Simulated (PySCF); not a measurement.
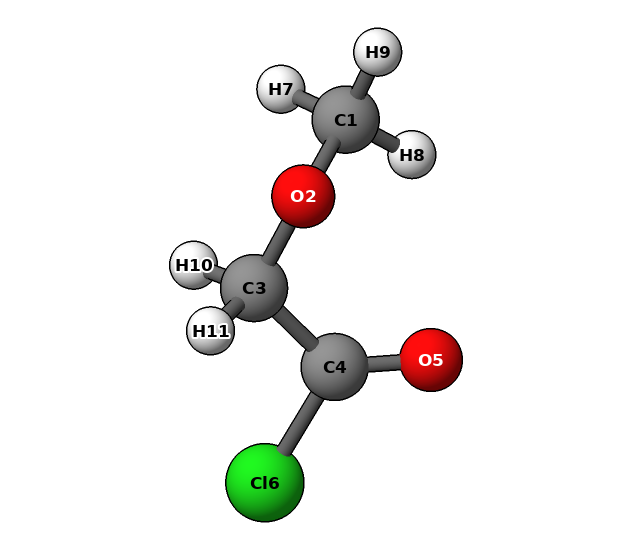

Computed geometry: GFN2-xTB optimisation. No frequency run is at hand to confirm it as a minimum. Properties computed with GIAO PBE0/pcSseg-1 NMR shielding, non-relativistic, gas phase (PySCF 2.14.0). Principal shieldings σ11 ≤ σ22 ≤ σ33, span Ω = σ33 − σ11, skew κ = 3(σiso − σ22)/Ω.

Give the shielding tensors of the Cl atoms.

```json
{"atom": "Cl6", "σ11": "119.3", "σ22": "458.4", "σ33": "980.6", "σiso": "519.4", "Ω": "861.3", "κ": "0.21"}
```

Shieldings and span in ppm.

Timing: the PBE0/pcSseg-1 NMR shielding run behind this (11 atoms in its input) needed 31 s of wall time on one thread (processor not recorded).
